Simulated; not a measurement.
# Simulated STM of Au(100)-p(2x2)-La surface alloy

Wanted: filled- and empty-state images of Au(100)-p(2x2)-La surface alloy.

Main program and level: unnamed code; plane-wave DFT, PBE-D3(BJ), built-in PAW, in the first sound run; inputs show where later runs differ.

## (1) The starting structure

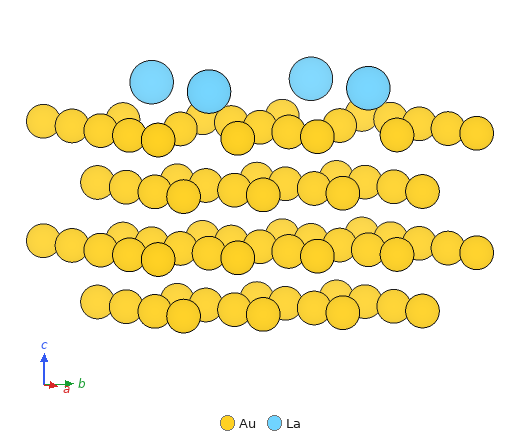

Start, viewed from the side, with the c axis up; gold yellow, lanthanum blue. 2×2×1 cells are drawn. Some periodic images of atoms are drawn too.

The cell holds 16 atoms: 15 Au and 1 La. Cell: a = 5.770 Å, b = 5.770 Å, c = 24.556 Å, α = 90.0°, β = 90.0°, γ = 90.0°. Vacuum lies along c.

## (2) Relaxing the slab

The structure is relaxed first, because levels and dipoles at a surface follow the positions of the outer atoms.

Input file input.yaml:

```yaml
crystal:
  lattice:
    - [5.7699913345, 0.0, 0.0]
    - [0.0, 5.7699913345, 0.0]
    - [0.0, 0.0, 24.556]
  atoms:
    - { symbol: Au, position: [0.25, 0.25, 0.346147581] }
    - { symbol: Au, position: [0.25, 0.75, 0.346147581] }
    - { symbol: Au, position: [0.75, 0.25, 0.346147581] }
    - { symbol: Au, position: [0.75, 0.75, 0.346147581] }
    - { symbol: Au, position: [0.0, 0.0, 0.4292230005] }
    - { symbol: Au, position: [0.0, 0.5, 0.4292230005] }
    - { symbol: Au, position: [0.5, 0.0, 0.4292230005] }
    - { symbol: Au, position: [0.5, 0.5, 0.4292230005] }
    - { symbol: Au, position: [0.25, 0.25, 0.5122984199] }
    - { symbol: Au, position: [0.25, 0.75, 0.5122984199] }
    - { symbol: Au, position: [0.75, 0.25, 0.5122984199] }
    - { symbol: Au, position: [0.75, 0.75, 0.5122984199] }
    - { symbol: Au, position: [0.0, 0.0, 0.5953738394] }
    - { symbol: Au, position: [0.0, 0.5, 0.5953738394] }
    - { symbol: Au, position: [0.5, 0.0, 0.5953738394] }
    - { symbol: La, position: [0.5, 0.5, 0.653852419] }
kpoints:
  mp_grid: { grid: [5, 5, 1] }
hamiltonian:
  xc: pbe
  dispersion: d3bj
scf:
  occupations: { method: fermi_dirac, width: 0.1 }
  convergence: { dr2_threshold: 1.0e-08 }
efield:
  axis: 3
  dipole_correction: true
  ramp_position: 0.97
  ramp_width: 0.06
relax:
  f_tol: 0.015
  max_steps: 90
  constraints: [{ sites: [0, 1, 2, 3, 4, 5, 6, 7] }]
output:
  write_potential: true
  write_density: true
  volumetric_format: npy
```

Run with:

```sh
> dft run input.yaml --threads 4 --pin off --max-ram 12288MiB --backend cpu --events-out ev --progress --plain --runs-dir out
```

Numbers of over 12 decimals in the logs are rounded to 6 here.

The log of the run:

```text
Engine: dft, x86_64-unknown-linux-gnu
Pseudopotentials: kind: paw
Pseudopotential: Au, paw, valence charge 19, recommended cutoff 420 eV (normal), Au.paw
Pseudopotential: La, paw, valence charge 11, recommended cutoff 420 eV (normal), La.paw
Functional definition: PBE
  parameter kappa = 0.804
  parameter beta = 0.066725
  exchange = pbe_x(kappa = kappa, mu = beta*pi^2/3)
  correlation = pbe_c(beta = beta)
Crystal: 16 atoms, lattice volume = 817.538 Å³
Basis set: ecut = 420 eV, 16087 PW (Γ), exchange–correlation on 80×80×360 points (8 copies of the dense FFT grid, shifted against one another)
Bands: 178, of which v1, the nominal top of the filled ones, is band 148 counted from 1 (147 counted from 0)
Symmetry: 8 space group operations
Space group: P4mm (ITA 99), of the structure as read, at distance tolerance 9.4e-5 Å
k-points: 6 of 25
Non-local potential: Au, projectors of the file, l = 0: 3, l = 1: 2, l = 2: 2, l = 3: 1
Non-local potential: La, projectors of the file, l = 0: 3, l = 1: 2, l = 2: 2, l = 3: 3
PAW form: soft (Blöchl's): semilocal exchange-correlation on the pseudo side does not see the compensation charge
PAW one-centre angular grid: Au, 590 points (default); XC on 64 Gauss nodes
PAW one-centre angular grid: La, 590 points (default); XC on 64 Gauss nodes
Initial density: superposition of atomic densities (neutral atoms: chi_scale 0, normalization atom), corrected by the library's trained network
Initial wavefunctions: pseudopotential atomic-orbital guess
Functional: x = pbe(κ = 0.804, μ = 0.219515), c = pbe(β = 0.066725)
SCF iter   1: F=—  HF=-203495.346847 eV  |F-HF|=—  |Δ(HF+E_count)|=         —  Δρ=3.03e-3  dr2=7.69e-1  ethr=1.77e-3  p=0.491 e·Å  D=1.09e-1 V/Å  ΔV_dip=-2.67 eV  dr2_dipole=1.07e-1  V_vac-E_F(+/−)=2.01/4.68 eV  ⟨swp⟩=7.0  Hψ=4208  notcnv=0  defer=15
efield: sawtooth ramp at fractional position 0.9700 (set: `efield.ramp_position`, or a place that a band, a saddle search or an elastic batch's reference lends), width 0.0600; the density the first Hamiltonian is built on has a dipole p = 0.491 e·Å; the dipole correction subtracts the counter field D = 1.09e-1 V/Å, which shifts the + side's vacuum level by -2.67 eV against the − side's; the planar-averaged density in the ramp window peaks in size at 1.5e-5 e/Å³
preconditioner: auto → LDOS  [metal: Δε(μ)=0.063 eV  Ē_g=6.623 eV  σ=0.100 eV  W_gap=0.16  n_scr=150 (ndim 8)  ℏωp=17.1 eV  f_vac=0.584  D(μ)=7.40/eV (n_scr^D=30)  β→1.0]
SCF iter   2: F=—  HF=-203495.351336 eV  |F-HF|=—  |Δ(HF+E_count)|=   4.49e-3  Δρ=1.93e-3  dr2=1.55e-1  ethr=2.60e-4  p=0.577 e·Å  D=1.28e-1 V/Å  ΔV_dip=-3.14 eV  dr2_dipole=3.04e-2  V_vac-E_F(+/−)=2.07/5.20 eV  ⟨swp⟩=2.5  Hψ=1744  notcnv=0  defer=30
SCF iter   3: F=—  HF=-203495.335954 eV  |F-HF|=—  |Δ(HF+E_count)|=   1.54e-2  Δρ=6.66e-4  dr2=9.89e-3  ethr=5.25e-5  p=0.546 e·Å  D=1.21e-1 V/Å  ΔV_dip=-2.97 eV  dr2_dipole=3.52e-5  V_vac-E_F(+/−)=2.05/5.02 eV  ⟨swp⟩=2.0  Hψ=1655  notcnv=0  defer=30
SCF iter   4: F=—  HF=-203495.334639 eV  |F-HF|=—  |Δ(HF+E_count)|=   1.32e-3  Δρ=2.08e-4  dr2=7.30e-4  ethr=3.34e-6  p=0.554 e·Å  D=1.23e-1 V/Å  ΔV_dip=-3.01 eV  dr2_dipole=3.02e-7  V_vac-E_F(+/−)=2.04/5.06 eV  ⟨swp⟩=2.0  Hψ=1598  notcnv=0  defer=30
SCF iter   5: F=—  HF=-203495.334632 eV  |F-HF|=—  |Δ(HF+E_count)|=   6.83e-6  Δρ=6.32e-5  dr2=8.45e-5  ethr=2.47e-7  p=0.556 e·Å  D=1.23e-1 V/Å  ΔV_dip=-3.02 eV  dr2_dipole=4.58e-6  V_vac-E_F(+/−)=2.03/5.06 eV  ⟨swp⟩=2.8  Hψ=1827  notcnv=0  defer=30
SCF iter   6: F=—  HF=-203495.334602 eV  |F-HF|=—  |Δ(HF+E_count)|=   3.00e-5  Δρ=2.67e-5  dr2=1.83e-5  ethr=2.85e-8  p=0.558 e·Å  D=1.23e-1 V/Å  ΔV_dip=-3.03 eV  dr2_dipole=2.94e-6  V_vac-E_F(+/−)=2.03/5.06 eV  ⟨swp⟩=2.0  Hψ=1626  notcnv=0  defer=30
SCF iter   7: F=—  HF=-203495.334085 eV  |F-HF|=—  |Δ(HF+E_count)|=   5.18e-4  Δρ=1.64e-5  dr2=5.26e-6  ethr=6.18e-9  p=0.559 e·Å  D=1.24e-1 V/Å  ΔV_dip=-3.04 eV  dr2_dipole=1.23e-6  V_vac-E_F(+/−)=2.02/5.06 eV  ⟨swp⟩=2.0  Hψ=1649  notcnv=0  defer=30
SCF iter   8: F=—  HF=-203495.334084 eV  |F-HF|=—  |Δ(HF+E_count)|=   2.31e-7  Δρ=4.50e-6  dr2=3.99e-7  ethr=1.78e-9  p=0.560 e·Å  D=1.24e-1 V/Å  ΔV_dip=-3.04 eV  dr2_dipole=9.00e-8  V_vac-E_F(+/−)=2.02/5.06 eV  ⟨swp⟩=2.0  Hψ=1620  notcnv=0  defer=30
SCF iter   9: F=—  HF=-203495.334084 eV  |F-HF|=—  |Δ(HF+E_count)|=   8.06e-8  Δρ=1.78e-6  dr2=3.80e-8  ethr=1.35e-10  p=0.560 e·Å  D=1.24e-1 V/Å  ΔV_dip=-3.04 eV  dr2_dipole=3.07e-9  V_vac-E_F(+/−)=2.01/5.06 eV  ⟨swp⟩=2.0  Hψ=1626  notcnv=0  defer=30
SCF iter  10: F=—  HF=-203495.334084 eV  |F-HF|=—  |Δ(HF+E_count)|=   6.49e-8  Δρ=8.89e-7  dr2=1.46e-8  ethr=3.38e-12  p=0.560 e·Å  D=1.24e-1 V/Å  ΔV_dip=-3.04 eV  dr2_dipole=1.97e-10  V_vac-E_F(+/−)=2.01/5.06 eV  ⟨swp⟩=10.5  Hψ=7870  notcnv=0
SCF iter  11: F=-203495.334084 eV  HF=-203495.334084 eV  |F-HF|=1.69e-9  |Δ(HF+E_count)|=   5.15e-9  Δρ=3.42e-7  dr2=2.22e-9  ethr=3.38e-12  p=0.560 e·Å  D=1.24e-1 V/Å  ΔV_dip=-3.04 eV  dr2_dipole=2.70e-11  V_vac-E_F(+/−)=2.01/5.06 eV  ⟨swp⟩=9.5  Hψ=7233  notcnv=0
SCF 1 converged in 11 iterations: F = -203495.334084 eV  dr2 = 2.22e-9
  greatest PAW one-centre occupation: 1.000 electrons in one spin orbital (limit 2), on the Au atom at site 14 (counted from 0), in its partial waves of l = 0
relax step   1: F+E_penalty+E_count = -203495.33408445 eV  Δ(F+E_penalty+E_count) = +0.000e0 eV  max|allowed force component| = 2.048e0 eV/Å  Δτ_max = 0.0000 Å  (11 SCF iters, accepted)
Initial density: handed on by an earlier stage of this run
Initial wavefunctions: those handed on with the density
iter 1 solved again at ethr=2.28e-5 eV; its pass at ethr=3.10e-3 eV (dr2=6.75e-2 eV) is discarded
SCF iter   1: F=—  HF=-203495.846681 eV  |F-HF|=—  |Δ(HF+E_count)|=         —  Δρ=2.66e-3  dr2=9.24e-2  ethr=2.28e-5  p=0.560 e·Å  D=1.24e-1 V/Å  ΔV_dip=-3.04 eV  dr2_dipole=1.50e-2  V_vac-E_F(+/−)=2.03/5.07 eV  ⟨swp⟩=2.0  Hψ=3975  notcnv=0  defer=31
efield: sawtooth ramp at fractional position 0.9700 (set: `efield.ramp_position`, or a place that a band, a saddle search or an elastic batch's reference lends), width 0.0600; the density the first Hamiltonian is built on has a dipole p = 0.560 e·Å; the dipole correction subtracts the counter field D = 1.24e-1 V/Å, which shifts the + side's vacuum level by -3.04 eV against the − side's; the planar-averaged density in the ramp window peaks in size at 2.1e-5 e/Å³
[...]
relax step   5: F+E_penalty+E_count = -203496.40438938 eV  Δ(F+E_penalty+E_count) = -7.263e-2 eV  max|allowed force component| = 7.469e-2 eV/Å  Δτ_max = 0.2000 Å  (10 SCF iters, accepted)
[...]
relax step   6: F+E_penalty+E_count = -203496.40723090 eV  Δ(F+E_penalty+E_count) = -2.842e-3 eV  max|allowed force component| = 2.535e-2 eV/Å  Δτ_max = 0.0629 Å  (9 SCF iters, accepted)
SCF iter   1: F=—  HF=-203496.408487 eV  |F-HF|=—  |Δ(HF+E_count)|=         —  Δρ=3.73e-4  dr2=1.13e-3  ethr=3.92e-6  p=0.315 e·Å  D=6.96e-2 V/Å  ΔV_dip=-1.71 eV  dr2_dipole=2.31e-8  V_vac-E_F(+/−)=3.37/5.08 eV  ⟨swp⟩=3.2  Hψ=2448  notcnv=0  defer=38
efield: sawtooth ramp at fractional position 0.9700 (set: `efield.ramp_position`, or a place that a band, a saddle search or an elastic batch's reference lends), width 0.0600; the density the first Hamiltonian is built on has a dipole p = 0.315 e·Å; the dipole correction subtracts the counter field D = 6.96e-2 V/Å, which shifts the + side's vacuum level by -1.71 eV against the − side's; the planar-averaged density in the ramp window peaks in size at 2.1e-5 e/Å³
preconditioner: auto → LDOS  [metal: Δε(μ)=0.230 eV  Ē_g=7.251 eV  σ=0.100 eV  W_gap=0.46  n_scr=150 (ndim 8)  ℏωp=17.1 eV  f_vac=0.595  D(μ)=6.53/eV (n_scr^D=20)  β→1.0]
SCF iter   2: F=—  HF=-203496.408516 eV  |F-HF|=—  |Δ(HF+E_count)|=   2.95e-5  Δρ=2.55e-4  dr2=1.65e-3  ethr=3.82e-7  p=0.314 e·Å  D=6.94e-2 V/Å  ΔV_dip=-1.70 eV  dr2_dipole=1.77e-4  V_vac-E_F(+/−)=3.37/5.08 eV  ⟨swp⟩=2.3  Hψ=2100  notcnv=0  defer=37
SCF iter   3: F=—  HF=-203496.408219 eV  |F-HF|=—  |Δ(HF+E_count)|=   2.97e-4  Δρ=5.70e-5  dr2=4.78e-5  ethr=3.82e-7  p=0.314 e·Å  D=6.95e-2 V/Å  ΔV_dip=-1.71 eV  dr2_dipole=4.09e-6  V_vac-E_F(+/−)=3.37/5.08 eV  ⟨swp⟩=2.0  Hψ=1655  notcnv=0  defer=37
SCF iter   4: F=—  HF=-203496.408153 eV  |F-HF|=—  |Δ(HF+E_count)|=   6.66e-5  Δρ=4.71e-5  dr2=3.38e-5  ethr=1.61e-8  p=0.314 e·Å  D=6.95e-2 V/Å  ΔV_dip=-1.71 eV  dr2_dipole=1.65e-7  V_vac-E_F(+/−)=3.37/5.08 eV  ⟨swp⟩=3.0  Hψ=2405  notcnv=0  defer=37
SCF iter   5: F=—  HF=-203496.408162 eV  |F-HF|=—  |Δ(HF+E_count)|=   9.02e-6  Δρ=9.44e-6  dr2=1.77e-6  ethr=1.14e-8  p=0.314 e·Å  D=6.95e-2 V/Å  ΔV_dip=-1.71 eV  dr2_dipole=1.47e-7  V_vac-E_F(+/−)=3.37/5.08 eV  ⟨swp⟩=2.0  Hψ=1536  notcnv=0  defer=37
SCF iter   6: F=—  HF=-203496.407522 eV  |F-HF|=—  |Δ(HF+E_count)|=   6.40e-4  Δρ=2.47e-6  dr2=1.44e-7  ethr=5.98e-10  p=0.314 e·Å  D=6.95e-2 V/Å  ΔV_dip=-1.71 eV  dr2_dipole=2.90e-8  V_vac-E_F(+/−)=3.37/5.08 eV  ⟨swp⟩=2.0  Hψ=1664  notcnv=0  defer=37
SCF iter   7: F=-203496.407522 eV  HF=-203496.407522 eV  |F-HF|=1.22e-8  |Δ(HF+E_count)|=   8.38e-9  Δρ=7.56e-7  dr2=5.64e-9  ethr=3.38e-12  p=0.314 e·Å  D=6.95e-2 V/Å  ΔV_dip=-1.71 eV  dr2_dipole=5.08e-10  V_vac-E_F(+/−)=3.37/5.08 eV  ⟨swp⟩=9.0  Hψ=8247  notcnv=0
SCF 7 converged in 7 iterations: F = -203496.407522 eV  dr2 = 5.64e-9
relax step   7: F+E_penalty+E_count = -203496.40752159 eV  Δ(F+E_penalty+E_count) = -2.907e-4 eV  max|allowed force component| = 9.695e-3 eV/Å  Δτ_max = 0.0182 Å  (7 SCF iters, accepted)
NSCF: frozen V_eff on 6 k-points
the band table was solved once a step of the walk had ended and its energy, with any forces and stress, was formed, with the checks that follow a solve (4793 applications of the Hamiltonian). They found nothing against the state; the energy, forces and stress were not computed again (output.eigenvalues in the input reference)
WARN: The output density's exchange-correlation potential varies sharply where the density is thin. Do not read a vacuum level from v_tot or v_xc, or from such a field of the output density. On a cell that repeats whose density bears no net charge and no dipole along the vacuum's axis use v_es (v_loc + v_h of the components); under efield.dipole_correction with no amplitude use v_es + v_field, which holds any externa [...]
SCF converged after 7 iterations
Free energy (F): -203496.407522 eV
Harris-Foulkes:  -203496.407522 eV  (|F-HF|=1.22e-8)
Internal energy: -203496.194759 eV  (E = F + TS)
E sigma→0 (E₀):  -203496.301140 eV
Entropy (-TS):   -0.212762 eV (-13.298 meV/atom)
Fermi energy:    4.251913 eV
Dipole field:    D = 0.069551 V/Å  (p = 0.314232 e·Å, saw-weighted, corrected)
Work function:   Φ+ = 3.3706 eV   Φ− = 5.0785 eV
Levels:          The Fermi level and band energies are counted from a zero that moves with the ramp; work functions are not
--- Per-component energies (eV) ---
  E_band       = -7849.528733
  E_kinetic    = 9260.405510
  E_local      = -459486.925424  (includes V_loc(G=0)·N_el)
  E_nonlocal   = 1206.884820
  E_hartree    = 225457.194923
  E_xc         = -3554.393157
  E_vxc        = -4268.464867  (∫ρ·V_xc dr)
  E_paw        = -151018.321655  (= ΣΔE_a)
  E_vpaw       = -5490.842192  (= ΣTr[D̂ρ^β])
  E_aug_tail   = 0.021708  (compensation charges beyond the density's cutoff)
  E_efield     = 0.010928  (sawtooth field / dipole correction)
  E_vefield    = 15.028762  (∫n·V_field dr)
  E_ewald      = 174646.500057
  E_disp       = -7.572469  (pairwise vdW)
  E_smearing   = -0.212762  (= −TS)
  E_closure    = 0.000000  (closes the sum)
  Σ components = -203496.407522   (vs F -203496.407522, Δ=0.00e0)
--- Forces (eV/Å), atoms counted from 1 ---
  atom   1  Au    -0.04591252    -0.04591252    -0.17573963
  atom   2  Au    -0.04591252     0.04591252    -0.17573963
  atom   3  Au     0.04591252    -0.04591252    -0.17573963
  atom   4  Au     0.04591252     0.04591252    -0.17573963
  atom   5  Au     0.00000000     0.00000000     0.16334163
  atom   6  Au     0.00000000     0.00000000     0.16322693
  atom   7  Au     0.00000000     0.00000000     0.16322693
  atom   8  Au     0.00000000     0.00000000     0.18859175
  atom   9  Au    -0.00003848    -0.00003848     0.00142569
  atom  10  Au    -0.00003848     0.00003848     0.00142569
  atom  11  Au     0.00003848    -0.00003848     0.00142569
  atom  12  Au     0.00003848     0.00003848     0.00142569
  atom  13  Au     0.00000000     0.00000000     0.00465493
  atom  14  Au    -0.00000000     0.00000000     0.00223113
  atom  15  Au     0.00000000     0.00000000     0.00223113
  atom  16  La     0.00000000     0.00000000     0.00969515
  max |Σ_I F_I| component: 5.62e-5 eV/Å
--- Band table (eV; the first three rows and the last of 6) ---
  k-point 0: bands = [... 144 lower, 3.8737, 4.0530, 4.0530, 4.3905, 4.3966, 4.4060, 4.4060, 4.6857, ... 26 higher]
  k-point 1: bands = [... 144 lower, 3.5052, 3.7574, 4.2820, 4.2870, 4.5901, 4.7310, 4.8586, 5.3844, ... 26 higher]
  k-point 2: bands = [... 144 lower, 3.0325, 4.0412, 4.2855, 4.5312, 4.7701, 4.9021, 5.2788, 5.3095, ... 26 higher]
  k-point 5: bands = [... 144 lower, 2.6126, 2.6852, 3.2895, 3.5234, 3.7993, 4.2902, 4.9520, 5.0864, ... 26 higher]
--- Relaxed structure (7 steps of the walk, 7 accepted, 0 SCFs on fresh bases) ---
  F+E_penalty+E_count = -203496.40752159 eV   max|allowed force component| = 9.695e-3 eV/Å
  atoms:
    - { symbol: Au, position: [0.25, 0.25, 0.346148] }
    - { symbol: Au, position: [0.25, 0.75, 0.346148] }
    - { symbol: Au, position: [0.75, 0.25, 0.346148] }
    - { symbol: Au, position: [0.75, 0.75, 0.346148] }
    - { symbol: Au, position: [0.0, 0.0, 0.4292230005] }
    - { symbol: Au, position: [0.0, 0.5, 0.4292230005] }
    - { symbol: Au, position: [0.5, 0.0, 0.4292230005] }
    - { symbol: Au, position: [0.5, 0.5, 0.4292230005] }
    - { symbol: Au, position: [0.252102, 0.252102, 0.514774] }
    - { symbol: Au, position: [0.252102, 0.747898, 0.514774] }
    - { symbol: Au, position: [0.747898, 0.252102, 0.514774] }
    - { symbol: Au, position: [0.747898, 0.747898, 0.514774] }
    - { symbol: Au, position: [0, 0.0, 0.604936] }
    - { symbol: Au, position: [0, 0.5, 0.600929] }
    - { symbol: Au, position: [0.5, 0.0, 0.600929] }
    - { symbol: La, position: [0.5, 0.5, 0.621195] }
```

It took 2.3 min on 4 threads of Intel Xeon Platinum 8223CL at 3.00GHz (Skylake/Cascade Lake), shared host; peak memory 3.1 GiB.

The steps of the relaxation:

```csv
step,energy less that of the first step (eV),largest force component (eV/Å)
1,0.0000,2.0479
2,-0.5059,1.5906
3,-0.8151,1.0872
4,-0.9977,0.5868
5,-1.0703,0.0747
6,-1.0731,0.0253
7,-1.0734,0.0097
```

The run keeps the 8 symmetry operations that it works with, so distortions that break them were not tested.

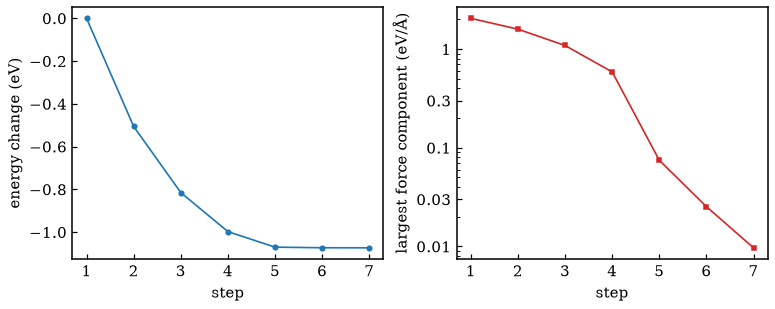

Energy and largest force along the relaxation.

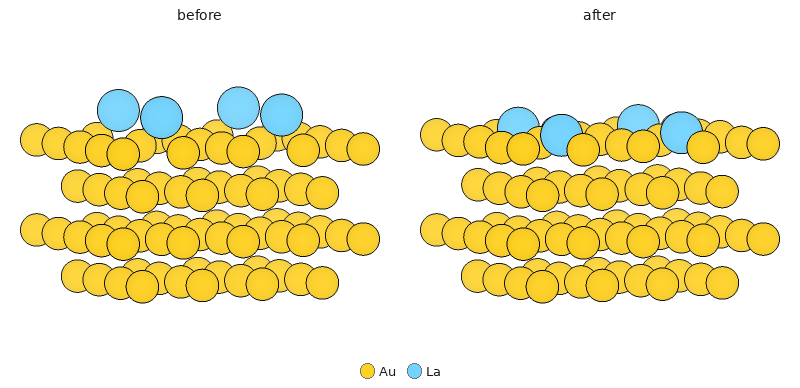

Before and after, at one scale.

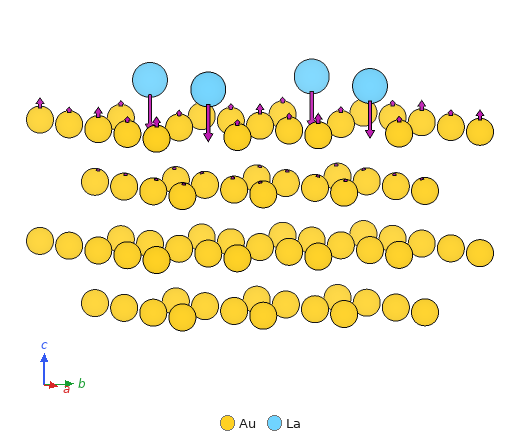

Displacements in the relaxation, exaggerated; the longest in the cell stands for 0.80 Å. 2×2×1 cells are drawn. Some periodic images of atoms are drawn too.

The atoms that moved most (Å):

```csv
atom,dx,dy,dz,length
La16,0.000,0.000,-0.802,0.802
Au13,0.000,0.000,0.235,0.235
Au14,0.000,0.000,0.136,0.136
Au15,0.000,0.000,0.136,0.136
Au9,0.012,0.012,0.061,0.063
Au10,0.012,-0.012,0.061,0.063
Au11,-0.012,0.012,0.061,0.063
Au12,-0.012,-0.012,0.061,0.063
```

Numbers from this step:

```
energy at zero smearing        : -203496.3011 eV
work function, upper face      : 3.371 eV
work function, lower face      : 5.078 eV
dipole along the normal        : 0.3142 e·Å
step between the vacuum levels : -1.708 eV
```

The relaxation took 7 steps and lowered the energy by 1.1 eV; the largest force on the free atoms ends at 0.0097 eV/Å.

The work function of the upper face is 3.37 eV.

(Part 1 of 3 ends here.)

[Logs are printed without paths, hosts, clocks, repeated set-up lines and the standing remarks that a program may print on its own settings, such as how far it seeks lower states.]

[Hosts, paths, dates, database ids (printed as entryN), source tags and the programs' standing remarks are cut or masked in the printed files.]
